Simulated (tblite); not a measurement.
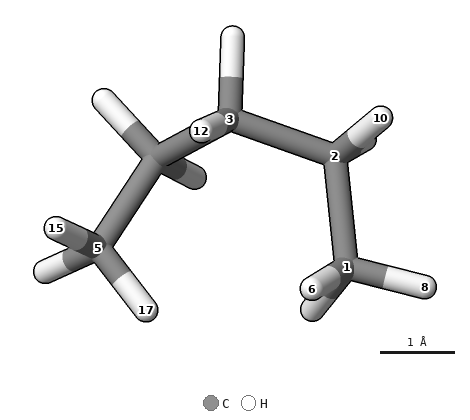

Figure 1. The input geometry (stick view, seen at a tilt; atoms are numbered from 1 in the order of the input). Bond lengths as drawn: C–C 1.52 to 1.54 Å and C–H 1.09 to 1.11 Å.

## Geometry relaxation of C$_{5}$H$_{12}$

The run: geometry relaxation of C$_{5}$H$_{12}$. Method and program: GFN2-xTB geometry optimisation, gas phase (tblite 0.8.0).

Log
```
step      E/eV     max force
  0    -457.81726    0.850
  1    -457.83733    0.212
  2    -457.84066    0.150
  3    -457.84226    0.097
  4    -457.84313    0.073
  5    -457.84375    0.044
  6    -457.84401    0.042
  7    -457.84419    0.033
  8    -457.84419    0.033
  9    -457.84427    0.027
 10    -457.84445    0.026
 11    -457.84453    0.027
 12    -457.84472    0.037
 13    -457.84487    0.039
 14    -457.84508    0.032
 15    -457.84530    0.039
 16    -457.84550    0.035
 17    -457.84563    0.025
 18    -457.84572    0.019
 19    -457.84580    0.023
 20    -457.84586    0.022
 21    -457.84591    0.019
 22    -457.84595    0.014
 23    -457.84598    0.018
 24    -457.84602    0.017
 25    -457.84605    0.012
 26    -457.84607    0.011
 27    -457.84609    0.013
 28    -457.84613    0.021
 29    -457.84619    0.023
 30    -457.84625    0.021
 31    -457.84632    0.020
 32    -457.84639    0.016
 33    -457.84645    0.021
 34    -457.84651    0.019
 35    -457.84658    0.023
 36    -457.84666    0.025
 37    -457.84674    0.021
 38    -457.84681    0.020
 39    -457.84688    0.022
 40    -457.84693    0.021
 41    -457.84698    0.016
 42    -457.84702    0.013
 43    -457.84705    0.015
 44    -457.84708    0.018
 45    -457.84713    0.020
 46    -457.84719    0.022
 47    -457.84725    0.021
 48    -457.84730    0.013
 49    -457.84732    0.012
 50    -457.84734    0.010
 51    -457.84736    0.010
 52    -457.84737    0.007
 53    -457.84737    0.006
 54    -457.84738    0.006
 55    -457.84738    0.005
 56    -457.84739    0.005
 57    -457.84739    0.004
 58    -457.84740    0.004
 59    -457.84740    0.005
 60    -457.84741    0.006
 61    -457.84741    0.008
 62    -457.84742    0.008
 63    -457.84743    0.008
 64    -457.84745    0.009
 65    -457.84746    0.009
 66    -457.84747    0.009
 67    -457.84749    0.008
 68    -457.84750    0.007
 69    -457.84750    0.006
 70    -457.84751    0.006
 71    -457.84752    0.006
 72    -457.84752    0.005
 73    -457.84753    0.006
 74    -457.84754    0.006
 75    -457.84754    0.008
 76    -457.84755    0.006
 77    -457.84756    0.008
 78    -457.84756    0.006
 79    -457.84756    0.004
 80    -457.84757    0.004
 81    -457.84757    0.002
```

Trajectory as extended XYZ (Å, eV, eV/Å), 12 frames, from step=0 to step=81
```
17
Properties=species:S:1:pos:R:3:forces:R:3 step=0 energy=-457.81726
C     1.8059   -0.3997    0.2854   -0.1680   0.0210   0.0400
C     1.1831    0.4570   -0.8251    0.4980  -0.2290   0.4010
C    -0.2191    0.9511   -0.5171   -0.4280   0.4090  -0.6100
C    -1.2877   -0.1375   -0.4069   -0.1160  -0.2460   0.7150
C    -1.5436   -0.5803    1.0453   -0.1390   0.1560  -0.0120
H     1.7341    0.1086    1.2521    0.0180  -0.0840  -0.2090
H     1.2974   -1.3629    0.3596    0.0900   0.1370   0.0020
H     2.8589   -0.5867    0.0733   -0.0920   0.0130   0.0050
H     1.1966   -0.1185   -1.7522   -0.1290   0.0130  -0.0290
H     1.8287    1.3238   -0.9721    0.0130   0.1040  -0.0570
H    -0.5189    1.6027   -1.3590    0.1600  -0.0970   0.2260
H    -0.2279    1.5872    0.3747    0.0800  -0.2220  -0.0240
H    -1.0256   -1.0114   -1.0020    0.1540   0.0130  -0.0560
H    -2.2290    0.2411   -0.7996   -0.1090   0.0830  -0.0540
H    -1.8709    0.2782    1.6512    0.1480  -0.2960  -0.2150
H    -2.3369   -1.3331    1.0779    0.1390   0.1240  -0.0280
H    -0.6519   -1.0075    1.5046   -0.1180   0.1030  -0.0960
17
Properties=species:S:1:pos:R:3:forces:R:3 step=7 energy=-457.84419
C     1.8010   -0.3993    0.2872   -0.0030  -0.0020   0.0080
C     1.1907    0.4554   -0.8173    0.0030  -0.0190  -0.0030
C    -0.2277    0.9544   -0.5328   -0.0010   0.0100   0.0160
C    -1.2940   -0.1402   -0.3941   -0.0030  -0.0110   0.0100
C    -1.5468   -0.5787    1.0453    0.0070   0.0070   0.0060
H     1.7341    0.1079    1.2474   -0.0050   0.0030  -0.0060
H     1.2979   -1.3601    0.3619   -0.0110   0.0160   0.0060
H     2.8520   -0.5879    0.0744   -0.0170  -0.0010   0.0010
H     1.1861   -0.1162   -1.7480    0.0000  -0.0120  -0.0230
H     1.8287    1.3297   -0.9743   -0.0120  -0.0050  -0.0030
H    -0.5097    1.6084   -1.3618    0.0060   0.0180   0.0050
H    -0.2200    1.5642    0.3723    0.0050   0.0090   0.0310
H    -1.0094   -1.0050   -0.9963    0.0120  -0.0100  -0.0090
H    -2.2362    0.2401   -0.7963   -0.0010  -0.0190  -0.0130
H    -1.8653    0.2707    1.6469    0.0000  -0.0080  -0.0040
H    -2.3339   -1.3308    1.0765    0.0240   0.0170  -0.0050
H    -0.6546   -1.0005    1.4990   -0.0030   0.0070  -0.0150
17
Properties=species:S:1:pos:R:3:forces:R:3 step=14 energy=-457.84508
C     1.7966   -0.3989    0.2872    0.0000  -0.0070   0.0080
C     1.1872    0.4523   -0.8201    0.0200   0.0060   0.0130
C    -0.2277    0.9566   -0.5284   -0.0010  -0.0030  -0.0140
C    -1.2916   -0.1406   -0.3962   -0.0120  -0.0110   0.0160
C    -1.5433   -0.5760    1.0438   -0.0080  -0.0140   0.0100
H     1.7309    0.1125    1.2455    0.0000   0.0050  -0.0150
H     1.2892   -1.3568    0.3668    0.0000   0.0020   0.0020
H     2.8470   -0.5909    0.0748   -0.0160  -0.0090   0.0020
H     1.1830   -0.1198   -1.7518   -0.0250   0.0040   0.0200
H     1.8244    1.3259   -0.9779    0.0230   0.0130  -0.0130
H    -0.5066    1.6172   -1.3525   -0.0200   0.0240  -0.0040
H    -0.2161    1.5614    0.3817    0.0070  -0.0280  -0.0090
H    -1.0014   -1.0059   -0.9958    0.0210   0.0030   0.0070
H    -2.2356    0.2294   -0.8032    0.0020   0.0150  -0.0090
H    -1.8650    0.2718    1.6466    0.0150  -0.0080  -0.0190
H    -2.3283   -1.3292    1.0750    0.0030  -0.0080   0.0030
H    -0.6496   -0.9970    1.4948   -0.0080   0.0160   0.0020
17
Properties=species:S:1:pos:R:3:forces:R:3 step=22 energy=-457.84595
C     1.7907   -0.3975    0.2873    0.0030  -0.0040  -0.0010
C     1.1856    0.4534   -0.8230    0.0060  -0.0020   0.0060
C    -0.2275    0.9597   -0.5260    0.0040  -0.0090   0.0030
C    -1.2878   -0.1425   -0.3991    0.0000  -0.0030   0.0110
C    -1.5415   -0.5760    1.0411   -0.0010  -0.0030   0.0080
H     1.7288    0.1203    1.2423    0.0070  -0.0010  -0.0090
H     1.2776   -1.3517    0.3726   -0.0080   0.0060   0.0000
H     2.8389   -0.5999    0.0757   -0.0010   0.0030  -0.0030
H     1.1718   -0.1235   -1.7512    0.0000   0.0070   0.0040
H     1.8284    1.3224   -0.9865   -0.0010   0.0000  -0.0090
H    -0.5116    1.6313   -1.3403    0.0020  -0.0020   0.0100
H    -0.2108    1.5508    0.3925   -0.0020   0.0010  -0.0080
H    -0.9866   -1.0077   -0.9936   -0.0030   0.0080  -0.0020
H    -2.2309    0.2229   -0.8129    0.0060  -0.0040  -0.0020
H    -1.8637    0.2732    1.6407   -0.0110   0.0000  -0.0080
H    -2.3226   -1.3330    1.0765    0.0000   0.0020  -0.0070
H    -0.6459   -0.9901    1.4941   -0.0010   0.0010   0.0060
17
Properties=species:S:1:pos:R:3:forces:R:3 step=29 energy=-457.84619
C     1.7916   -0.3973    0.2860   -0.0030   0.0120  -0.0110
C     1.1872    0.4543   -0.8238   -0.0140   0.0040  -0.0050
C    -0.2258    0.9595   -0.5225    0.0040   0.0030  -0.0060
C    -1.2852   -0.1445   -0.3974    0.0110   0.0160  -0.0130
C    -1.5433   -0.5771    1.0421   -0.0020   0.0060  -0.0110
H     1.7347    0.1236    1.2395    0.0070  -0.0020   0.0000
H     1.2705   -1.3471    0.3739    0.0140   0.0050   0.0030
H     2.8383   -0.6047    0.0722   -0.0030  -0.0100  -0.0020
H     1.1689   -0.1234   -1.7515    0.0040   0.0030   0.0040
H     1.8302    1.3227   -0.9928   -0.0090  -0.0110   0.0110
H    -0.5122    1.6328   -1.3346    0.0040  -0.0040   0.0060
H    -0.2092    1.5496    0.3966    0.0050  -0.0090  -0.0070
H    -0.9822   -1.0079   -0.9937    0.0000   0.0020   0.0130
H    -2.2270    0.2209   -0.8142    0.0000  -0.0060   0.0030
H    -1.8727    0.2730    1.6358   -0.0110   0.0000   0.0090
H    -2.3222   -1.3362    1.0732   -0.0020  -0.0090   0.0030
H    -0.6486   -0.9862    1.5013   -0.0040   0.0000   0.0030
17
Properties=species:S:1:pos:R:3:forces:R:3 step=36 energy=-457.84666
C     1.7950   -0.3947    0.2808    0.0020  -0.0120   0.0000
C     1.1877    0.4555   -0.8275   -0.0020   0.0050  -0.0030
C    -0.2226    0.9604   -0.5176    0.0000   0.0060   0.0070
C    -1.2801   -0.1451   -0.3947   -0.0010   0.0020  -0.0140
C    -1.5519   -0.5761    1.0427   -0.0040   0.0000  -0.0030
H     1.7563    0.1326    1.2315    0.0070   0.0050   0.0020
H     1.2623   -1.3357    0.3814   -0.0090  -0.0210   0.0110
H     2.8350   -0.6219    0.0572    0.0160   0.0100  -0.0100
H     1.1648   -0.1231   -1.7542    0.0040   0.0000  -0.0040
H     1.8298    1.3231   -0.9994    0.0070   0.0040   0.0020
H    -0.5112    1.6406   -1.3229   -0.0070  -0.0070   0.0050
H    -0.1996    1.5423    0.4058   -0.0030   0.0100   0.0100
H    -0.9687   -1.0094   -0.9846   -0.0020  -0.0140   0.0020
H    -2.2203    0.2135   -0.8195   -0.0060   0.0040  -0.0130
H    -1.9041    0.2697    1.6294   -0.0020   0.0070   0.0070
H    -2.3195   -1.3468    1.0636   -0.0120  -0.0080   0.0030
H    -0.6601   -0.9728    1.5181    0.0140   0.0100  -0.0020
17
Properties=species:S:1:pos:R:3:forces:R:3 step=44 energy=-457.84708
C     1.8003   -0.3960    0.2755    0.0040  -0.0010   0.0060
C     1.1881    0.4561   -0.8286   -0.0020   0.0010  -0.0010
C    -0.2209    0.9606   -0.5103   -0.0020   0.0000  -0.0010
C    -1.2784   -0.1465   -0.3938   -0.0010  -0.0010  -0.0060
C    -1.5628   -0.5740    1.0422    0.0030   0.0040   0.0040
H     1.7819    0.1391    1.2223    0.0040   0.0020   0.0130
H     1.2584   -1.3304    0.3929    0.0000  -0.0080  -0.0060
H     2.8349   -0.6343    0.0379    0.0090  -0.0030  -0.0060
H     1.1617   -0.1200   -1.7567   -0.0070  -0.0030  -0.0020
H     1.8319    1.3226   -1.0012   -0.0050   0.0070   0.0040
H    -0.5134    1.6457   -1.3097    0.0050   0.0020   0.0000
H    -0.1942    1.5374    0.4166   -0.0070  -0.0080   0.0030
H    -0.9591   -1.0143   -0.9744    0.0020  -0.0010  -0.0070
H    -2.2142    0.2078   -0.8320   -0.0060  -0.0010  -0.0020
H    -1.9340    0.2676    1.6232   -0.0070   0.0160  -0.0060
H    -2.3184   -1.3571    1.0580    0.0010  -0.0010   0.0040
H    -0.6687   -0.9524    1.5283    0.0090  -0.0050   0.0030
17
Properties=species:S:1:pos:R:3:forces:R:3 step=51 energy=-457.84736
C     1.8056   -0.3976    0.2738    0.0010  -0.0010   0.0020
C     1.1872    0.4563   -0.8260    0.0000   0.0000  -0.0010
C    -0.2219    0.9591   -0.5063   -0.0060  -0.0010   0.0000
C    -1.2792   -0.1486   -0.3962   -0.0040  -0.0060   0.0070
C    -1.5671   -0.5704    1.0411   -0.0010  -0.0010   0.0040
H     1.7983    0.1378    1.2211   -0.0010  -0.0050   0.0000
H     1.2618   -1.3306    0.3955    0.0020   0.0020  -0.0030
H     2.8374   -0.6396    0.0261   -0.0030   0.0010   0.0000
H     1.1575   -0.1180   -1.7551    0.0060  -0.0030  -0.0030
H     1.8287    1.3245   -0.9984    0.0020   0.0020  -0.0010
H    -0.5117    1.6481   -1.3032   -0.0030   0.0060   0.0010
H    -0.1981    1.5303    0.4241    0.0020   0.0000  -0.0010
H    -0.9561   -1.0173   -0.9736    0.0000   0.0000  -0.0010
H    -2.2139    0.2034   -0.8392    0.0030  -0.0010   0.0010
H    -1.9477    0.2731    1.6140    0.0040  -0.0030  -0.0050
H    -2.3166   -1.3595    1.0602    0.0030   0.0040  -0.0020
H    -0.6711   -0.9389    1.5322   -0.0060   0.0050   0.0010
17
Properties=species:S:1:pos:R:3:forces:R:3 step=58 energy=-457.84740
C     1.8066   -0.3978    0.2728    0.0000  -0.0020  -0.0010
C     1.1872    0.4567   -0.8263    0.0010   0.0000   0.0010
C    -0.2221    0.9587   -0.5053    0.0010   0.0000   0.0000
C    -1.2789   -0.1497   -0.3961    0.0000   0.0000   0.0000
C    -1.5689   -0.5696    1.0412    0.0000   0.0020   0.0000
H     1.8024    0.1366    1.2206   -0.0030   0.0000  -0.0030
H     1.2618   -1.3301    0.3954   -0.0010   0.0000  -0.0030
H     2.8373   -0.6412    0.0225    0.0000   0.0010   0.0010
H     1.1589   -0.1179   -1.7555   -0.0020   0.0030   0.0000
H     1.8282    1.3253   -0.9986    0.0010   0.0010   0.0010
H    -0.5131    1.6502   -1.2997    0.0010  -0.0020  -0.0020
H    -0.1972    1.5281    0.4261    0.0020  -0.0020   0.0020
H    -0.9542   -1.0185   -0.9724    0.0010  -0.0010   0.0020
H    -2.2131    0.2011   -0.8409    0.0010  -0.0010  -0.0010
H    -1.9526    0.2745    1.6107   -0.0030  -0.0010   0.0000
H    -2.3163   -1.3605    1.0598    0.0020   0.0030   0.0020
H    -0.6731   -0.9339    1.5357   -0.0020   0.0000   0.0000
17
Properties=species:S:1:pos:R:3:forces:R:3 step=66 energy=-457.84747
C     1.8074   -0.3997    0.2681    0.0000  -0.0020   0.0000
C     1.1884    0.4588   -0.8279    0.0030  -0.0040   0.0030
C    -0.2213    0.9570   -0.5029    0.0080   0.0030  -0.0020
C    -1.2768   -0.1530   -0.3948    0.0050   0.0040  -0.0060
C    -1.5729   -0.5657    1.0431    0.0000   0.0000  -0.0030
H     1.8018    0.1317    1.2176   -0.0010  -0.0020   0.0000
H     1.2621   -1.3322    0.3869    0.0020  -0.0010  -0.0010
H     2.8384   -0.6418    0.0183    0.0000  -0.0020   0.0010
H     1.1607   -0.1118   -1.7597   -0.0020   0.0050   0.0010
H     1.8289    1.3289   -0.9956   -0.0070  -0.0040  -0.0010
H    -0.5146    1.6511   -1.2941   -0.0020   0.0030   0.0020
H    -0.1937    1.5217    0.4314   -0.0060   0.0060  -0.0040
H    -0.9478   -1.0239   -0.9655    0.0040  -0.0030   0.0030
H    -2.2090    0.1939   -0.8464   -0.0020   0.0000  -0.0010
H    -1.9643    0.2797    1.6053    0.0010   0.0030   0.0030
H    -2.3165   -1.3599    1.0627   -0.0030  -0.0050   0.0010
H    -0.6778   -0.9227    1.5438    0.0020  -0.0010   0.0050
17
Properties=species:S:1:pos:R:3:forces:R:3 step=73 energy=-457.84753
C     1.8073   -0.4020    0.2656   -0.0040   0.0010  -0.0030
C     1.1888    0.4598   -0.8283    0.0000   0.0020  -0.0020
C    -0.2210    0.9569   -0.5024    0.0020   0.0020   0.0000
C    -1.2750   -0.1547   -0.3942    0.0020   0.0020   0.0000
C    -1.5743   -0.5634    1.0444    0.0010   0.0000   0.0010
H     1.7977    0.1263    1.2167    0.0030  -0.0050   0.0000
H     1.2636   -1.3359    0.3795   -0.0010  -0.0010   0.0010
H     2.8396   -0.6415    0.0178   -0.0040   0.0030  -0.0010
H     1.1614   -0.1066   -1.7625   -0.0020  -0.0040   0.0020
H     1.8284    1.3308   -0.9936    0.0030   0.0010   0.0030
H    -0.5153    1.6521   -1.2922   -0.0010  -0.0030  -0.0030
H    -0.1944    1.5216    0.4320    0.0000   0.0010   0.0010
H    -0.9427   -1.0274   -0.9603    0.0020   0.0030   0.0010
H    -2.2065    0.1893   -0.8496    0.0000  -0.0040   0.0000
H    -1.9679    0.2832    1.6034   -0.0020   0.0020   0.0000
H    -2.3167   -1.3588    1.0650   -0.0020  -0.0010  -0.0010
H    -0.6801   -0.9177    1.5490    0.0040  -0.0010   0.0000
17
Properties=species:S:1:pos:R:3:forces:R:3 step=81 energy=-457.84757
C     1.8063   -0.4038    0.2637   -0.0010   0.0000  -0.0010
C     1.1886    0.4612   -0.8279   -0.0010   0.0020  -0.0010
C    -0.2212    0.9580   -0.5020   -0.0020  -0.0010   0.0000
C    -1.2730   -0.1555   -0.3932   -0.0010  -0.0010   0.0000
C    -1.5747   -0.5616    1.0456    0.0010   0.0000   0.0000
H     1.7956    0.1202    1.2172    0.0000   0.0000   0.0000
H     1.2636   -1.3389    0.3734   -0.0010   0.0000   0.0010
H     2.8390   -0.6407    0.0158    0.0000  -0.0020   0.0000
H     1.1609   -0.1037   -1.7630    0.0020   0.0000   0.0000
H     1.8291    1.3320   -0.9909    0.0010   0.0020   0.0010
H    -0.5168    1.6517   -1.2928    0.0010  -0.0010   0.0000
H    -0.1952    1.5235    0.4318    0.0000   0.0010  -0.0010
H    -0.9366   -1.0286   -0.9560   -0.0010   0.0000   0.0000
H    -2.2046    0.1840   -0.8519    0.0010   0.0000   0.0000
H    -1.9705    0.2857    1.6021    0.0000   0.0000   0.0000
H    -2.3166   -1.3576    1.0659    0.0010   0.0000   0.0010
H    -0.6810   -0.9140    1.5524    0.0000   0.0000   0.0000
```

This output came from the following input.

Input file
```
{"job": {"xc": "GFN2-xTB", "basis": "xTB", "kind": "relax"}, "charge": 0, "multiplicity": 1}
C      1.805900    -0.399700     0.285400
C      1.183100     0.457000    -0.825100
C     -0.219100     0.951100    -0.517100
C     -1.287700    -0.137500    -0.406900
C     -1.543600    -0.580300     1.045300
H      1.734100     0.108600     1.252100
H      1.297400    -1.362900     0.359600
H      2.858900    -0.586700     0.073300
H      1.196600    -0.118500    -1.752200
H      1.828700     1.323800    -0.972100
H     -0.518900     1.602700    -1.359000
H     -0.227900     1.587200     0.374700
H     -1.025600    -1.011400    -1.002000
H     -2.229000     0.241100    -0.799600
H     -1.870900     0.278200     1.651200
H     -2.336900    -1.333100     1.077900
H     -0.651900    -1.007500     1.504600
```

The first line tells a small driver script what to run in tblite; the rest is the geometry in Å.

Launched with:
```bash
OMP_NUM_THREADS=1 python <driver script> task.json out
```

Summary

- outcome: converged
- total energy: −457.8476 eV
- hardware: 1 CPU thread, shared host
- peak memory: 0.18 GiB

The GFN2-xTB geometry optimisation behind this (17 atoms in its input) took 0.17 s of wall time on one thread of AMD EPYC 9B45. The machine was shared, so the time is rough.
